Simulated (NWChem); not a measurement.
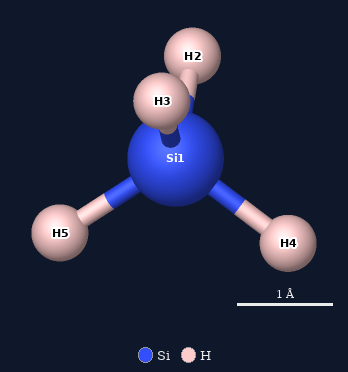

Figure 1. The input geometry (ball-and-stick view, seen at a tilt; atoms are numbered from 1 in the order of the input).

Single-point calculation, with input and output: SiH4

The run: single-point calculation of SiH4. Method and program: MP2/3-21G, RHF (NWChem 7.3.0).

## The input
```
start m1
memory total 2200 mb

geometry units angstrom noautosym nocenter noautoz
Si    3.561830   -0.995140    2.193800
H     4.518570    0.089620    1.859170
H     3.377700   -1.874230    1.011710
H     2.256110   -0.402370    2.577970
H     4.095340   -1.793610    3.326030
end

basis spherical bse
* library 3-21G
end

scf
singlet
rhf
thresh 1e-08
maxiter 80
noprint "final vectors analysis"
end

mp2
freeze core 5
tight
end

task mp2 energy
```

Run on 1 thread of Intel Xeon (Sapphire Rapids), 16 GiB of memory available, shared host.

Command:
```bash
nwchem m1.nw > m1.out
```

## What the program printed
```
Northwest Computational Chemistry Package (NWChem) 7.3.0
             --------------------------------------------------------

           Job information
           ---------------

    nwchem branch   = 7.3.0
    use scalapack   = T
    input           = m1.nw
    prefix          = m1.
    data base       = ./m1.db
    status          = startup
    nproc           =        1

           Memory information
           ------------------

    heap     =     72089598 doubles =      550.0 Mbytes
    stack    =     72089595 doubles =      550.0 Mbytes
    global   =    144179200 doubles =     1100.0 Mbytes (distinct from heap & stack)
    total    =    288358393 doubles =     2200.0 Mbytes
    verify   = yes
    hardfail = no

           Directory information
           ---------------------

  0 permanent = .
  0 scratch   = .

                                NWChem Input Module
                                -------------------

 Scaling coordinates for geometry "geometry" by  1.889725989
 (inverse scale =  0.529177249)

                             Geometry "geometry" -> ""
                             -------------------------

 Output coordinates in angstroms (scale by  1.889725989 to convert to a.u.)

  No.       Tag          Charge          X              Y              Z
 ---- ---------------- ---------- -------------- -------------- --------------
    1 Si                  14.0000     3.56183000    -0.99514000     2.19380000
    2 H                    1.0000     4.51857000     0.08962000     1.85917000
    3 H                    1.0000     3.37770000    -1.87423000     1.01171000
    4 H                    1.0000     2.25611000    -0.40237000     2.57797000
    5 H                    1.0000     4.09534000    -1.79361000     3.32603000

      Atomic Mass
      -----------

      Si                27.976930
      H                  1.007825

 Effective nuclear repulsion energy (a.u.)      21.2706344484

            Nuclear Dipole moment (a.u.)
            ----------------------------
        X                 Y               Z
 ---------------- ---------------- ----------------
   121.1566448127   -33.8498112567    74.6216510151

            XYZ format geometry
            -------------------
     5
 geometry
 Si                    3.56183000    -0.99514000     2.19380000
 H                     4.51857000     0.08962000     1.85917000
 H                     3.37770000    -1.87423000     1.01171000
 H                     2.25611000    -0.40237000     2.57797000
 H                     4.09534000    -1.79361000     3.32603000

 ==============================================================================
                                internuclear distances
 ------------------------------------------------------------------------------
       center one      |      center two      | atomic units |  angstroms
 ------------------------------------------------------------------------------
    2 H                |   1 Si               |     2.80548  |     1.48460
    3 H                |   1 Si               |     2.80549  |     1.48460
    4 H                |   1 Si               |     2.80538  |     1.48454
    5 H                |   1 Si               |     2.80555  |     1.48463
 ------------------------------------------------------------------------------
                         number of included internuclear distances:          4
 ==============================================================================

 ==============================================================================
                                 internuclear angles
 ------------------------------------------------------------------------------
        center 1       |       center 2       |       center 3       |  degrees
 ------------------------------------------------------------------------------
    2 H                |   1 Si               |   3 H                |   109.46
    2 H                |   1 Si               |   4 H                |   109.47
    2 H                |   1 Si               |   5 H                |   109.47
    3 H                |   1 Si               |   4 H                |   109.48
    3 H                |   1 Si               |   5 H                |   109.47
    4 H                |   1 Si               |   5 H                |   109.48
 ------------------------------------------------------------------------------
                            number of included internuclear angles:          6
 ==============================================================================

 Summary of "ao basis" -> "" (spherical)
 ------------------------------------------------------------------------------
       Tag                 Description            Shells   Functions and Types
 ---------------- ------------------------------  ------  ---------------------
 *                           3-21G                    on all atoms

                      Basis "ao basis" -> "ao basis" (spherical)
                      -----
  [basis functions not shown]

 Summary of "ao basis" -> "ao basis" (spherical)
 ------------------------------------------------------------------------------
       Tag                 Description            Shells   Functions and Types
 ---------------- ------------------------------  ------  ---------------------
 Si                          3-21G                   7       13   4s3p
 H                           3-21G                   2        2   2s

                                 NWChem SCF Module
                                 -----------------

  ao basis        = "ao basis"
  functions       =    21
  atoms           =     5
  closed shells   =     9
  open shells     =     0
  charge          =   0.00
  wavefunction    = RHF
  input vectors   = atomic
  output vectors  = ./m1.movecs
  use symmetry    = F
  symmetry adapt  = F

 Summary of "ao basis" -> "ao basis" (spherical)
 ------------------------------------------------------------------------------
       Tag                 Description            Shells   Functions and Types
 ---------------- ------------------------------  ------  ---------------------
 Si                          3-21G                   7       13   4s3p
 H                           3-21G                   2        2   2s

 Forming initial guess at       0.0s

      Superposition of Atomic Density Guess
      -------------------------------------

 Sum of atomic energies:        -289.31801162

      Non-variational initial energy
      ------------------------------

 Total energy =    -289.483582
 1-e energy   =    -442.919472
 2-e energy   =     132.165256
 HOMO         =      -0.424943
 LUMO         =       0.138247

 Starting SCF solution at       0.0s

 ----------------------------------------------
         Quadratically convergent ROHF

 Convergence threshold     :          1.000E-08
 Maximum no. of iterations :           80
 Final Fock-matrix accuracy:          1.000E-10
 ----------------------------------------------

              iter       energy          gnorm     gmax       time
             ----- ------------------- --------- --------- --------
                 1     -289.6789204796  2.37D-01  1.03D-01      0.0
                 2     -289.6864871861  5.30D-02  3.71D-02      0.1
                 3     -289.6869761098  1.15D-03  6.19D-04      0.1
                 4     -289.6869763293  1.48D-07  5.85D-08      0.1
                 5     -289.6869763293  1.25D-10  4.77D-11      0.2

       Final RHF  results
       ------------------

         Total SCF energy =   -289.686976329273
      One-electron energy =   -443.529226574044
      Two-electron energy =    132.571615796366
 Nuclear repulsion energy =     21.270634448405

        Time for solution =      0.1s

             Final eigenvalues
             -----------------

              1
    1  -68.2891
    2   -6.1051
    3   -4.2006
    4   -4.2006
    5   -4.2006
    6   -0.7442
    7   -0.4843
    8   -0.4843
    9   -0.4843
   10    0.1839
   11    0.1839
   12    0.1839
   13    0.3067
   14    0.4563
   15    0.4849
   16    0.4849
   17    0.4849
   18    1.3236
   19    1.3461

 center of mass
 --------------
 x =   6.73090652 y =  -1.88054371 z =   4.14566183

 moments of inertia (a.u.)
 ------------------
          21.152375160156           0.001019417625           0.000209086414
           0.001019417625          21.153666550735           0.000564965789
           0.000209086414           0.000564965789          21.152186407979

  Mulliken analysis of the total density
  --------------------------------------

    Atom       Charge   Shell Charges
 -----------   ------   -------------------------------------------------------
    1 Si  14    13.28   2.00  1.97  5.87  0.69  1.60  0.54  0.60
    2 H    1     1.18   0.42  0.76
    3 H    1     1.18   0.42  0.76
    4 H    1     1.18   0.42  0.76
    5 H    1     1.18   0.42  0.76

       Multipole analysis of the density wrt the origin
       ------------------------------------------------

     L   x y z        total         open         nuclear
     -   - - -        -----         ----         -------
     0   0 0 0     -0.000000      0.000000     18.000000

     1   1 0 0     -0.000214      0.000000    121.156645
     1   0 1 0      0.000021      0.000000    -33.849811
     1   0 0 1      0.000163      0.000000     74.621651

     2   2 0 0    -13.030221      0.000000    825.990873
     2   1 1 0      0.000520      0.000000   -227.841543
     2   1 0 1      0.000202      0.000000    502.272507
     2   0 2 0    -13.027440      0.000000     74.149433
     2   0 1 1     -0.000178      0.000000   -140.329938
     2   0 0 2    -13.026116      0.000000    319.849850

                   NWChem MP2 Semi-direct Energy/Gradient Module
                   ---------------------------------------------

  Basis functions       =     21
  Molecular orbitals    =     21
  Frozen core           =      5
  Frozen virtuals       =      0
  Active alpha occupied =      4
  Active beta occupied  =      4
  Active alpha virtual  =     12
  Active beta virtual   =     12
  Use MO symmetry       = F
  Use skeleton AO sym   = F

  AO/Fock/Back tols     =   1.0D-11  1.0D-11  1.0D-11

 GA uses MA = F    GA memory limited = T

 Available:
  local mem=  1.26D+08
 global mem=  1.44D+08
 local disk=  0.00D+00
   1 passes of   4:        2097152                       1340                     38491.
   1 passes of   4: M    126155214           G      144178318           F     124058062.

 Semi-direct pass number   1 of   1  for RHF alpha+beta  at        0.2s
 Done moints_semi at        0.2s
 Done maket at        0.2s
 Done multipass loop at        0.2s

          -------------------------------------------
          SCF energy                -289.686976329273
          Correlation energy          -0.063180717152
          Singlet pairs               -0.056251725464
          Triplet pairs               -0.006928991688
          Total MP2 energy          -289.750157046425
          -------------------------------------------

          ---------------------------------------------------
                    Spin Component Scaled (SCS) MP2
          Same spin pairs                     -0.004619327792
          Same spin scaling factor             0.333333333333
          Opposite spin pairs                 -0.058561389360
          Opposite spin scaling fact.          1.200000000000
          SCS-MP2 correlation energy          -0.071813443163
          Total SCS-MP2 energy              -289.758789772436
          ---------------------------------------------------

 -----------------------
 Task  times  cpu:        0.2s     wall:        0.2s
 Total times  cpu:        0.2s     wall:        0.2s
```

## Key numbers

```json
{"quantity": "outcome", "value": "converged"}
{"quantity": "total energy", "value": "−289.750157 hartree"}
{"quantity": "SCF energy", "value": "−289.686976 hartree"}
{"quantity": "correlation energy", "value": "−0.063181 hartree"}
{"quantity": "basis functions", "value": "21"}
{"quantity": "wall time", "value": "0.7 s"}
{"quantity": "peak memory", "value": "0.099 GiB"}
```
